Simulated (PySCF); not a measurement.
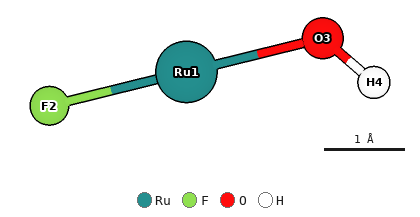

Fig. 1: The structure (ball-and-stick view, seen at a tilt; atoms are numbered from 1 in the order of the input). Sticks mark near contacts. Bond lengths as drawn: F–Ru 1.89 Å, H–O 0.96 Å and O–Ru 1.88 Å.

Single-point calculation of RuFOH

- system: RuFOH, multiplicity 3
- method: UKS-based PBE0, Ru def2-TZVP with ECP28, F def2-TZVP, O def2-TZVP, H def2-TZVP; non-relativistic Hamiltonian with a scalar-relativistic core potential; density fitting (PySCF 2.14.0)

## Log
```
init E= -262.50650317881
  alpha nocc = 18  HOMO = -0.595313875371494  LUMO = -0.545556725801752
  beta  nocc = 16  HOMO = -0.648558489970316  LUMO = -0.610558398545777
cycle= 1 E= -270.123273220264  delta_E= -7.62  |g|= 0.851  |ddm|= 3.09
  alpha nocc = 18  HOMO = 0.00553283641092141  LUMO = 0.0576367493973514
cycle= 2 E= -268.79634818748  delta_E= 1.33  |g|= 1.77  |ddm|= 2.76
  alpha nocc = 18  HOMO = -0.265389548247253  LUMO = -0.149039562961838
  beta  nocc = 16  HOMO = -0.269179960370504  LUMO = -0.195089441102255
  HOMO = -0.265389548247  LUMO = -0.195089441102  gap/eV = 1.91296
cycle= 3 E= -270.297521300891  delta_E= -1.5  |g|= 0.548  |ddm|= 2.61
  alpha nocc = 18  HOMO = -0.255739640701218  LUMO = -0.123145642731168
  beta  nocc = 16  HOMO = -0.224544887530005  LUMO = -0.159714109927517
  HOMO = -0.22454488753  LUMO = -0.159714109928  gap/eV = 1.76414
cycle= 4 E= -270.407393554416  delta_E= -0.11  |g|= 0.18  |ddm|= 0.296
  alpha nocc = 18  HOMO = -0.240942624185624  LUMO = -0.0703280655133487
  beta  nocc = 16  HOMO = -0.219969847217034  LUMO = -0.127221537466511
  HOMO = -0.219969847217  LUMO = -0.127221537467  gap/eV = 2.52381
cycle= 5 E= -270.418355158973  delta_E= -0.011  |g|= 0.06  |ddm|= 0.123
  alpha nocc = 18  HOMO = -0.24827706278312  LUMO = -0.0748082996288082
  beta  nocc = 16  HOMO = -0.226956488686264  LUMO = -0.131002192509872
  HOMO = -0.226956488686  LUMO = -0.13100219251  gap/eV = 2.61105
cycle= 6 E= -270.419291853621  delta_E= -0.000937  |g|= 0.0336  |ddm|= 0.0405
  alpha nocc = 18  HOMO = -0.251401294688384  LUMO = -0.0759714780267766
  beta  nocc = 16  HOMO = -0.229883933883048  LUMO = -0.132722233187362
  HOMO = -0.229883933883  LUMO = -0.132722233187  gap/eV = 2.64390
cycle= 7 E= -270.419776672419  delta_E= -0.000485  |g|= 0.00705  |ddm|= 0.0224
  alpha nocc = 18  HOMO = -0.252498396716861  LUMO = -0.0765819093824015
  beta  nocc = 16  HOMO = -0.231157606651194  LUMO = -0.133462866740622
  HOMO = -0.231157606651  LUMO = -0.133462866741  gap/eV = 2.65841
cycle= 8 E= -270.419906450758  delta_E= -0.00013  |g|= 0.00421  |ddm|= 0.0195
  alpha nocc = 18  HOMO = -0.252592252345805  LUMO = -0.0765946757713377
  beta  nocc = 16  HOMO = -0.231330004746298  LUMO = -0.133441321705515
  HOMO = -0.231330004746  LUMO = -0.133441321706  gap/eV = 2.66369
cycle= 9 E= -270.420054602945  delta_E= -0.000148  |g|= 0.00437  |ddm|= 0.0214
  alpha nocc = 18  HOMO = -0.252529868366406  LUMO = -0.0765036576048396
  beta  nocc = 16  HOMO = -0.231170110958329  LUMO = -0.133465138558368
  HOMO = -0.231170110958  LUMO = -0.133465138558  gap/eV = 2.65869
cycle= 10 E= -270.419918933245  delta_E= 0.000136  |g|= 0.00354  |ddm|= 0.0206
  alpha nocc = 18  HOMO = -0.252596952710883  LUMO = -0.0765073066753008
  beta  nocc = 16  HOMO = -0.231035950442875  LUMO = -0.13340021191561
  HOMO = -0.231035950443  LUMO = -0.133400211916  gap/eV = 2.65680
cycle= 11 E= -270.419803019637  delta_E= 0.000116  |g|= 0.00197  |ddm|= 0.0396
  alpha nocc = 18  HOMO = -0.252784306332242  LUMO = -0.0767072493377088
  beta  nocc = 16  HOMO = -0.231206109362576  LUMO = -0.133437960317487
  HOMO = -0.231206109363  LUMO = -0.133437960317  gap/eV = 2.66041
cycle= 12 E= -270.419828185766  delta_E= -2.52e-05  |g|= 0.00134  |ddm|= 0.0172
  alpha nocc = 18  HOMO = -0.253012207446495  LUMO = -0.0769369312920735
  beta  nocc = 16  HOMO = -0.23128222893451  LUMO = -0.133429853870989
  HOMO = -0.231282228935  LUMO = -0.133429853871  gap/eV = 2.66270
cycle= 13 E= -270.419855713609  delta_E= -2.75e-05  |g|= 0.000878  |ddm|= 0.0179
  alpha nocc = 18  HOMO = -0.253169751783273  LUMO = -0.0770776234576017
  beta  nocc = 16  HOMO = -0.231309543672237  LUMO = -0.13328960091107
  HOMO = -0.231309543672  LUMO = -0.133289600911  gap/eV = 2.66726
cycle= 14 E= -270.419870405782  delta_E= -1.47e-05  |g|= 0.000519  |ddm|= 0.0167
  alpha nocc = 18  HOMO = -0.253271917181904  LUMO = -0.0771746349777827
  beta  nocc = 16  HOMO = -0.231439570896962  LUMO = -0.13324397570921
  HOMO = -0.231439570897  LUMO = -0.133243975709  gap/eV = 2.67204
cycle= 15 E= -270.419873812577  delta_E= -3.41e-06  |g|= 0.00046  |ddm|= 0.00827
  alpha nocc = 18  HOMO = -0.253315235283139  LUMO = -0.0772232699173434
  beta  nocc = 16  HOMO = -0.231424514545417  LUMO = -0.133188524807803
  HOMO = -0.231424514545  LUMO = -0.133188524808  gap/eV = 2.67314
cycle= 16 E= -270.41987484655  delta_E= -1.03e-06  |g|= 0.000187  |ddm|= 0.00524
  alpha nocc = 18  HOMO = -0.253312261929574  LUMO = -0.0772433784860604
  beta  nocc = 16  HOMO = -0.231459120187564  LUMO = -0.133213578615479
  HOMO = -0.231459120188  LUMO = -0.133213578615  gap/eV = 2.67340
cycle= 17 E= -270.419875042097  delta_E= -1.96e-07  |g|= 0.000153  |ddm|= 0.00145
  alpha nocc = 18  HOMO = -0.253308677941381  LUMO = -0.0772432645067661
  beta  nocc = 16  HOMO = -0.231454465329835  LUMO = -0.133204080448991
  HOMO = -0.23145446533  LUMO = -0.133204080449  gap/eV = 2.67353
cycle= 18 E= -270.419875096823  delta_E= -5.47e-08  |g|= 7.28e-05  |ddm|= 0.000636
  alpha nocc = 18  HOMO = -0.253302911094062  LUMO = -0.0772471077522037
  beta  nocc = 16  HOMO = -0.23145149952268  LUMO = -0.133195835805495
  HOMO = -0.231451499523  LUMO = -0.133195835805  gap/eV = 2.67367
cycle= 19 E= -270.419875141902  delta_E= -4.51e-08  |g|= 4.51e-05  |ddm|= 0.000721
  alpha nocc = 18  HOMO = -0.253300974785413  LUMO = -0.0772502162156871
  beta  nocc = 16  HOMO = -0.231455730705919  LUMO = -0.133197611885915
  HOMO = -0.231455730706  LUMO = -0.133197611886  gap/eV = 2.67374
cycle= 20 E= -270.419875166869  delta_E= -2.5e-08  |g|= 4e-05  |ddm|= 0.000346
  alpha nocc = 18  HOMO = -0.253295072335504  LUMO = -0.0772460361942179
  beta  nocc = 16  HOMO = -0.231452254076826  LUMO = -0.133196014144072
  HOMO = -0.231452254077  LUMO = -0.133196014144  gap/eV = 2.67369
cycle= 21 E= -270.41987518414  delta_E= -1.73e-08  |g|= 3.83e-05  |ddm|= 0.000234
  alpha nocc = 18  HOMO = -0.253295274564215  LUMO = -0.077247821260518
  beta  nocc = 16  HOMO = -0.231453522839973  LUMO = -0.133196443620431
  HOMO = -0.23145352284  LUMO = -0.13319644362  gap/eV = 2.67371
cycle= 22 E= -270.419875200215  delta_E= -1.61e-08  |g|= 3.76e-05  |ddm|= 0.00021
  alpha nocc = 18  HOMO = -0.2532931407997  LUMO = -0.0772478989987801
  beta  nocc = 16  HOMO = -0.231452646612926  LUMO = -0.133195935555115
  HOMO = -0.231452646613  LUMO = -0.133195935555  gap/eV = 2.67370
cycle= 23 E= -270.419875228642  delta_E= -2.84e-08  |g|= 3.72e-05  |ddm|= 0.000371
  alpha nocc = 18  HOMO = -0.253289301418941  LUMO = -0.0772517473381942
  beta  nocc = 16  HOMO = -0.231452627672121  LUMO = -0.133195079183768
  HOMO = -0.231452627672  LUMO = -0.133195079184  gap/eV = 2.67372
cycle= 24 E= -270.419875317476  delta_E= -8.88e-08  |g|= 3.7e-05  |ddm|= 0.00119
  alpha nocc = 18  HOMO = -0.253288927067844  LUMO = -0.0772522779622905
  beta  nocc = 16  HOMO = -0.231452657944372  LUMO = -0.133195103849449
  HOMO = -0.231452657944  LUMO = -0.133195103849  gap/eV = 2.67372
cycle= 25 E= -270.419875326331  delta_E= -8.85e-09  |g|= 3.73e-05  |ddm|= 0.000118
  alpha nocc = 18  HOMO = -0.253289033202912  LUMO = -0.0772540222868298
  beta  nocc = 16  HOMO = -0.231453570173325  LUMO = -0.133195695391393
  HOMO = -0.231453570173  LUMO = -0.133195695391  gap/eV = 2.67373
```

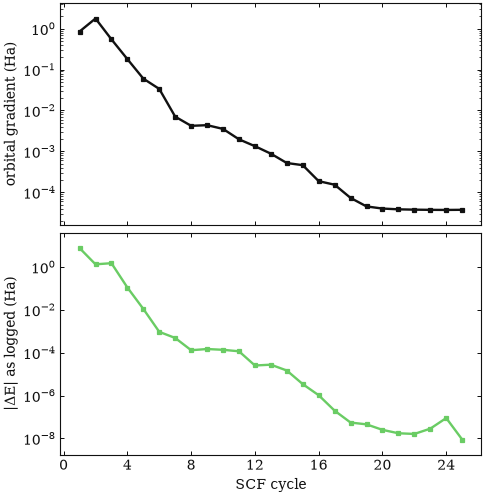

Fig. 2: Convergence of the self-consistent field: orbital gradient and size of the energy change against the SCF cycle. The residual comes down, with one marked jump up, by a factor of about 2, at step 2.

```
Extra cycle  E= -270.419875340603  delta_E= -1.43e-08  |g|= 3.96e-05  |ddm|= 0.000186
converged SCF energy = -270.419875340603  <S^2> = 2.0049747  2S+1 = 3.0033146
```

This output came from the following input.

## The input
```python
from pyscf import gto, scf, dft
mol = gto.M(atom='''
Ru     0.000000     0.000000     0.000000
F      0.000000     0.000000     1.890000
O      0.000000     0.000000    -1.880000
H      0.735400     0.000000    -2.497100''',
    basis={'Ru': 'def2-TZVP', 'F': 'def2-TZVP', 'O': 'def2-TZVP', 'H': 'def2-TZVP'},
    ecp={'Ru': 'def2-TZVP'},
    charge=0, spin=2)
mf = dft.UKS(mol, xc='PBE0')
mf.grids.atom_grid = (50, 194)
aux = {'Ru': 'def2-universal-JKFIT', 'F': 'def2-universal-JKFIT', 'O': 'def2-universal-JKFIT', 'H': 'def2-universal-JKFIT'}
mf = mf.density_fit(auxbasis=aux)
mf.conv_tol = 1e-08
mf.diis_space = 10
mf.max_cycle = 60
mf.init_guess = 'minao'
mf.verbose = 4
mf.kernel()
```

The script is an equivalent of the set-up of the self-consistent field. The run itself was carried out by a driver, which started from the orbitals of the step before it where there was one and computed the further properties.

Run as:
```bash
OMP_NUM_THREADS=4 python axn.py task.json out
```

## Summary

```csv
quantity,value
outcome,converged
SCF energy,−270.419875 hartree
hardware,"4 threads of AMD EPYC (Zen 3), 32 GiB of memory available, shared host"
wall time,32 s (CPU time 2.3 min)
peak memory,0.48 GiB
```
